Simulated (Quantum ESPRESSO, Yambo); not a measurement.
# WS2 (2H monolayer): G0W0 with Yambo, start to end, part 3 of 3

How does a plane-wave GW calculation on WS2 (2H monolayer) run from the first input to the gap?

Quantum ESPRESSO 7.5 and Yambo 5.3.0; PBE and many-body steps on it, plane waves. Known limits of the many-body steps: not at the basis limit; no spin-orbit coupling.

So far. Step 4 (Bands along the symmetry lines): The gap is 1.811 eV, as in the run before at this level. Step 5 (Empty states on the mesh, 6×6×1 mesh, 65 bands): On this mesh the gap is 1.811 eV.

### 7. Screening and self-energy, 6×6×1 mesh, 65 bands, screening to 95.2 eV

Now the one-shot GW correction: screening in the RPA, then the self-energy of the levels asked for.

This step: G0W0 on PBE, plane waves, norm-conserving pseudopotentials.

File gw1.in:

```
HF_and_locXC
gw0
dyson
ppa
em1d
rim_cut
rim_w
RandQpts= 3000000
RandGvec= 100 RL
CUTGeo= "slab z"
RandGvecW= 9 RL
EXXRLvcs= 62 Ry
VXCRLvcs= 248 Ry
Chimod= "HARTREE"
% BndsRnXp
 1 | 65 |
%
NGsBlkXp= 7 Ry
% LongDrXp
 1 | 1 | 0 |
%
% GbndRnge
 1 | 65 |
%
DysSolver= "n"
ExtendOut
PPAPntXp= 27.21138 eV
% QPkrange
 7 | 7 | 12 | 15 |
 1 | 1 | 12 | 15 |
%
```

On the command line:

```console
$ OMP_NUM_THREADS=2 mpirun -n 4 yambo -F gw1.in -J gw1 -C gw1 > gw1.log
```

The program printed:

```text
 Yambo, version 5.3.0

 [02] CORE Variables Setup
 =========================

  [... cell, symmetries and grids as in the set-up ...]

  [02.05] Energies & Occupations
  ==============================

  [X] === General ===
  [X] Electronic Temperature                        :  0.000000  0.000000 [eV K]
  [X] Bosonic    Temperature                        :  0.000000  0.000000 [eV K]
  [X] Finite Temperature mode                       : no
  [X] El. density                                   :  0.18475E+24 [cm-3]
  [X] Fermi Level                                   :  0.647895 [eV]

  [X] === Gaps and Widths ===
  [X] Conduction Band Min                           :  1.811258 [eV]
  [X] Valence Band Max                              :  0.000000 [eV]
  [X] Filled Bands                                  :  13
  [X] Empty Bands                                   :   14   65
  [X] Direct Gap                                    :  1.811258 [eV]
  [X] Direct Gap localized at k                     :   7
  [X] Indirect Gap                                  :  1.811258 [eV]
  [X] Indirect Gap between kpts                     :   7   7
  [X] Last valence band width                       :  1.187908 [eV]
  [X] 1st conduction band width                     :  1.058884 [eV]

 [03] Transferred momenta grid and indexing
 ==========================================

 IBZ Q-points                                      :   7
 BZ  Q-points                                      :   36

 K/Q-points units:
 rlu = crystal or reduced units; cc = cartesian coordinates; iku = interal k-units

 Q [1]          [rlu]:  0.000000  0.000000  0.000000
 Q [2]          [rlu]:  0.66288E-17  0.16667       0.0000
 Q [3]          [rlu]:  0.13258E-16  0.33333       0.0000
 Q [4]          [rlu]: -0.19887E-16 -0.50000       0.0000
 Q [5]          [rlu]:  0.166667  0.166667  0.000000
 Q [6]          [rlu]:  0.166667  0.333333  0.000000
 Q [7]          [rlu]:  0.333333  0.333333  0.000000

 [04] Coloumb potential Random Integration (RIM)
 ===============================================

 Performing RIM of v_slab

  [04.01] RIM initialization
  ==========================

  * Diagonal components only detected *

  8 x (sBL volume)        :  0.058041 [a.u.]
  sBZ random points       :  3000000
  Points outside the sBZ  :  24001124
  RL volume               :  0.261184 [a.u.]
  Integrated volume       :  0.261172 [a.u.]

  [04.02] RIM integrals
  =====================

  Gamma point sphere radius             :  0.047145 [a.u.]
  Points outside the sphere             :  2398760
  [Int_sBZ(q=0) 1/q^2]*(Vol_sBZ)^(-1/3) =:  7.613993
                                 should be <:  7.795600

  Summary of Coulomb integrals for non-metallic bands |Q|[au] RIM/Bare

  Q [1] 0.100000E-4 0.976704 * Q [2] 0.200783 1.065498
  Q [5] 0.347766 1.040294 * Q [3] 0.401565 1.032268
  Q [6] 0.531221 1.019605 * Q [4] 0.602348 1.015722
  Q [7] 0.695532 1.011513
  Non-periodic chartesian directions : none
  Optical renormalization            :  30.23562 [au]
  Polarizability dimension           : length

 [05] Coloumb potential CutOffslab
 =================================

 Cut directionsZ
 Slab Cutoff:Z
 Symmetry test passed : yes

 [06] Dipoles
 ============

  [06.01] Setup: observables and procedures
  =========================================

  [WARNING] [x,Vnl] slows the Dipoles computation. To neglect it rename the ns.kb_pp file

 [07] Dynamic Dielectric Matrix (PPA)
 ====================================

 [WR./gw1//ndb.pp]---------------------------------------------------------------
  Brillouin Zone Q/K grids (IBZ/BZ)                :    7   36    7   36
  RL vectors                                       :   9989 [WF]
  Coulomb cutoff potential                         : slab z
  Electronic Temperature                           :  0.000000 [K]
  Bosonic    Temperature                           :  0.000000 [K]
  PPA    diel. fun.  energies                      : Perdew, Burke & Ernzerhof(X)+Perdew, Burke & Ernzerhof(C)
  wavefunctions                                    : Perdew, Burke & Ernzerhof(X)+Perdew, Burke & Ernzerhof(C)
  Global Gauge                                     : length
  X matrix size                                    :   331
  X band range                                     :    1   65
  X e/h energy range                               : -1.000000 -1.000000 [eV]
  X Time ordering                                  : R
  X Hxc Kernel                                     : HARTREE
  X Drude frequency                                :  0.000000  0.000000
  X poles                                          :  100.0000 [o/o]
  RL vectors in the sum                            :   9989
  [r,Vnl] included                                 : yes
  Field direction                                  :  0.707107E-5  0.707107E-5   0.00000
  BZ energy Double Grid                            : no
  BZ energy DbGd points                            : 0
  BZ Q point size factor                           : -1.000000
  X Optical Averaged directions                    : none

 [08] Local Exchange-Correlation + Non-Local Fock
 ================================================

 [VXC] Plane waves :   62407
 [EXS] Plane waves :   7845

 QP @ state[ 1 ] K range:  1  1
 QP @ state[ 1 ] b range:  12  15
 QP @ state[ 2 ] K range:   7   7
 QP @ state[ 2 ] b range:  12  15

 [xc] Functional : Perdew, Burke & Ernzerhof(X)+Perdew, Burke & Ernzerhof(C)
 [xc] LIBXC used to calculate xc functional
  PP Number of Atomic Species                      :  2
  NLCC RL compoments                               :   62407
  PP Number of Atomic Species                      :  2
  NLCC RL compoments                               :   62407

 [xc] E_xc :  -12.19831 [Ha]
      E_xc :  -24.39662 [Ry]

  Local XC kind (lXC) : Perdew, Burke & Ernzerhof(X)+Perdew, Burke & Ernzerhof(C)
  Non-Local XC kind (nlXC) : Hartree-Fock

  Corrections @ K [1] :  [eV]
 <12|nlXC|12> = -17.23690  0.19454E-17 <12|lXC|12> = -15.38890  0.94408E-16
 <13|nlXC|13> = -15.23685 -0.21184E-17 <13|lXC|13> = -14.44280  0.94408E-16
 <14|nlXC|14> = -10.51536 -0.25472E-17 <14|lXC|14> = -15.14438 -0.18882E-15
 <15|nlXC|15> = -10.51537 -0.17111E-17 <15|lXC|15> = -15.14439 -0.23602E-16

  Corrections @ K [7] :  [eV]
 <12|nlXC|12> = -17.29220  0.16221E-16 <12|lXC|12> = -14.09717  0.47204E-16
 <13|nlXC|13> = -15.66399  0.33650E-17 <13|lXC|13> = -15.21964 -0.11667E-30
 <14|nlXC|14> = -12.01464  0.19425E-18 <14|lXC|14> = -16.30514  0.62111E-31
 <15|nlXC|15> = -9.216044  0.67304E-18 <15|lXC|15> = -14.23285  0.47204E-16

  [08.01] Hartree-Fock occupations report
  =======================================

  [Hartree-Fock] === General ===
  [Hartree-Fock] Electronic Temperature             :  0.000000  0.000000 [eV K]
  [Hartree-Fock] Bosonic    Temperature             :  0.000000  0.000000 [eV K]
  [Hartree-Fock] Finite Temperature mode            : no
  [Hartree-Fock] El. density                        :  0.18475E+24 [cm-3]
  [Hartree-Fock] Fermi Level                        :  0.647895 [eV]

  [Hartree-Fock] === Gaps and Widths ===
  [Hartree-Fock] Conduction Band Min                :  2.020745 [eV]
  [Hartree-Fock] Valence Band Max                   : -0.362450 [eV]
  [Hartree-Fock] Filled Bands                       :  13
  [Hartree-Fock] Empty Bands                        :   14   65
  [Hartree-Fock] Direct Gap                         :  2.714865 [eV]
  [Hartree-Fock] Direct Gap localized at k          :  2
  [Hartree-Fock] Indirect Gap                       :  2.383195 [eV]
  [Hartree-Fock] Indirect Gap between kpts          :   2   5
  [Hartree-Fock] Last valence band width            :  0.825458 [eV]
  [Hartree-Fock] 1st conduction band width          :  5.478413 [eV]

 [09] Dyson equation: Newton solver
 ==================================

  [09.01] RIM-W interpolation
  ===========================

  [WARNING] RIM-W works only for 2D semiconductors with slab cutoff
  Found compatible q grid: 2D
  q_min[ 1 ]:  0.16667      0.61336E-11   0.0000     [rlu]
   0.166667  0.083333  0.000000 [iku]
  q_min[ 2 ]:  0.66288E-17  0.16667       0.0000     [rlu]
   0.66288E-17  0.16667       0.0000     [iku]
  G-vectors :   9
  G-vectors loaded:   65
  Number of interpolated frequencies:  2

  Evaluating coefficients q = 0
  Evaluating coefficients q = 0

  [09.02] RIM-W integrals
  =======================

  8 x (sBL volume)        :  0.058041 [a.u.]
  sBZ random points       :  3000000
  Points outside the sBZ  :  24001124
  RL volume               :  0.261184 [a.u.]
  Integrated volume       :  0.261172 [a.u.]

  [09.03] RIM integrals
  =====================

  Comparison between head Wc = W - v averages: < Wc > [au] RIM-W/RIM

   < -Wc [Q = 1] > 0.412675E-1 0.570906E-4 * < -Wc [Q = 2] > 0.005232 0.005017
   < -Wc [Q = 3] > 0.903285E-3 0.885095E-3 * < -Wc [Q = 4] > 0.303738E-3 0.300487E-3
   < -Wc [Q = 5] > 0.001318 0.001285 * < -Wc [Q = 6] > 0.429602E-3 0.424638E-3
   < -Wc [Q = 7] > 0.204148E-3 0.202804E-3

  Comparison between head Wc = W - v averages: < Wc > [au] RIM-W/RIM

   < -Wc [G = 1,G`=0] > 0.412675E-1 0.570906E-4 * < -Wc [G = 2,G`=0] >-0.002898 0.000000
   < -Wc [G = 3,G`=0] >-0.002898 0.000000 * < -Wc [G = 4,G`=0] > 0.519421E-4  0.00000
   < -Wc [G = 5,G`=0] > 0.519421E-4  0.00000 * < -Wc [G = 6,G`=0] > 0.161904E-3  0.00000
   < -Wc [G = 7,G`=0] > 0.161904E-3  0.00000 * < -Wc [G = 8,G`=0] >-0.381057E-4  0.00000
   < -Wc [G = 9,G`=0] >-0.381057E-4  0.00000

 [10] G0W0 (W PPA)
 =================

 [  GW  ] Bands range     :    1   65
 [GW/PPA] G damping       :  0.100000 [eV]

 QP @ state[ 1 ] K range:  1  1
 QP @ state[ 1 ] b range:  12  15
 QP @ state[ 2 ] K range:   7   7
 QP @ state[ 2 ] b range:  12  15

  Sc/G bands                                       :    1   65
  Sc/G damping                                     :  0.100000 ev
  Sc bands terminator                              : no
  Sx RL components                                 :   7845

  QP @ state[ 1 ] K range                          :  1  1
  QP @ state[ 1 ] b range                          :  12  15
  QP @ state[ 2 ] K range                          :   7   7
  QP @ state[ 2 ] b range                          :  12  15
  GF energies kind                                 : Perdew, Burke & Ernzerhof(X)+Perdew, Burke & Ernzerhof(C)
  GF WF`s kind                                     : Perdew, Burke & Ernzerhof(X)+Perdew, Burke & Ernzerhof(C)
  Xs energies kind                                 : Perdew, Burke & Ernzerhof(X)+Perdew, Burke & Ernzerhof(C)
  Xs WF`s kind                                     : Perdew, Burke & Ernzerhof(X)+Perdew, Burke & Ernzerhof(C)

 [14] Game Over & Game summary
```

Numbers from this step:

| Property | Result |
| --- | --- |
| G0W0 gap on the points computed | 2.852 eV |
| starting gap on the mesh | 1.811 eV |
| k of the valence top | 0.3333, 0.3333, 0 |
| k of the conduction bottom | 0.3333, 0.3333, 0 |
| least direct G0W0 gap on the computed points | 2.852 eV |
| Z at the valence top | 0.7549 |
| Z at the conduction bottom | 0.7542 |

The gap on the mesh goes from 1.81 eV to 2.85 eV, a correction of +1.04 eV.

Limits: finite bands, cutoff and mesh; no spin-orbit coupling. v1 is the top filled band, c1 the lowest empty one. Levels before and after the correction, in eV, zero at the valence-band top of each column:

```csv
,conduction bottom,valence top
Kohn-Sham,1.81,0.00
G0W0,2.85,0.00
```

```csv
,level,energy (eV)
Kohn-Sham,(0.333 0.333 0) v2,-2.370
Kohn-Sham,(0.333 0.333 0) v1,0.000
Kohn-Sham,(0.333 0.333 0) c1,1.811
Kohn-Sham,(0.333 0.333 0) c2,3.334
G0W0,(0.333 0.333 0) v2,-2.967
G0W0,(0.333 0.333 0) v1,0.000
G0W0,(0.333 0.333 0) c1,2.852
G0W0,(0.333 0.333 0) c2,4.288
```

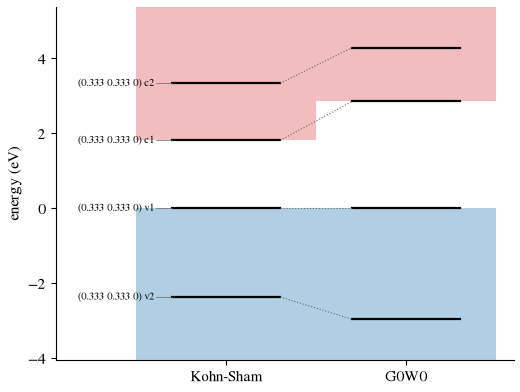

Levels before and after the correction. Shaded: valence and conduction bands.

### 8. Where the time went

Times are wall times on the hardware named with each run, good to a factor of about two.

```csv
step,time,memory (GiB)
relaxation,96 s,1.2
ground state,9.5 s,0.72
bands along the symmetry lines,3.6 s,0.6
empty states on the mesh,4.1 s,0.58
```

### 9. Outcome

- PBE gap: 1.81 eV, direct
- G0W0 gap on the mesh: 2.85 eV
- GW settings: 6×6×1 mesh, 65 bands, screening to 95.2 eV, Godby-Needs plasmon pole
- known limits: not at the basis limit; no spin-orbit coupling

**Reading.** G0W0 moves the gap on the mesh from 1.81 eV to 2.85 eV (+1.04 eV), with Z of 0.75 and 0.75 at the edges. Only 2 of the mesh's irreducible points were corrected, so a valley elsewhere could overtake. The dearest step here is «relaxation». Against experiment, by G0W0@PBE: the direct gap of 2.85 eV lies +0.61 eV from the measured 2.238 ± 0.003 eV (electronic, 4 K, encapsulated, 2019); the gap of 2.85 eV lies +0.13 eV from the measured 2.72 eV (electronic, 87 K, on graphite, 2015); the gap of 2.85 eV lies +0.71 eV from the measured 2.14 eV (transport, 240 K, 2014); the direct gap of 2.85 eV lies +0.87 eV from the measured 1.98 eV (exciton, on graphene/SiO2, 2019); the direct gap of 2.85 eV lies +0.88 eV from the measured 1.97 eV (exciton, on sapphire, 2021). An exciton line or allowed optical edge lies below the quasiparticle gap by the binding energy; a forbidden edge can push the onset above it. The computed sheet is free-standing; a substrate or cover screens it further and lowers both gap and binding, while the exciton line moves little. The calculation has static nuclei and no excitons; a measured gap holds zero-point and thermal motion, which mostly lowers it. A miss this large is more than these effects usually give: the weak screening of a free sheet binds excitons tightly, and optical edges lie far under the quasiparticle gap. With atoms this heavy the missing spin-orbit coupling can matter too. Bands and cutoff are finite, so the gap is not at the basis limit. The miss can reach some tenths of an eV and take either sign; the mesh is an error of its own. In the G0W0 run levels were corrected at 2 k points alone, so a gap called «on the mesh» is the least over those, and an edge elsewhere would be missed.

[Paths, hosts, dates, memory and timing lines, banners, echoed tables and standing remarks are left out of the program output.]

[Logs are printed without paths, hosts, clocks, repeated set-up lines and the standing remarks that a program may print on its own settings, such as how far it seeks lower states.]

[Runs of the session that timed out or met a known fault of the program may be left out.]

[Hosts, paths, dates, database ids (printed as entryN), source tags and the programs' standing remarks are cut or masked in the printed files.]
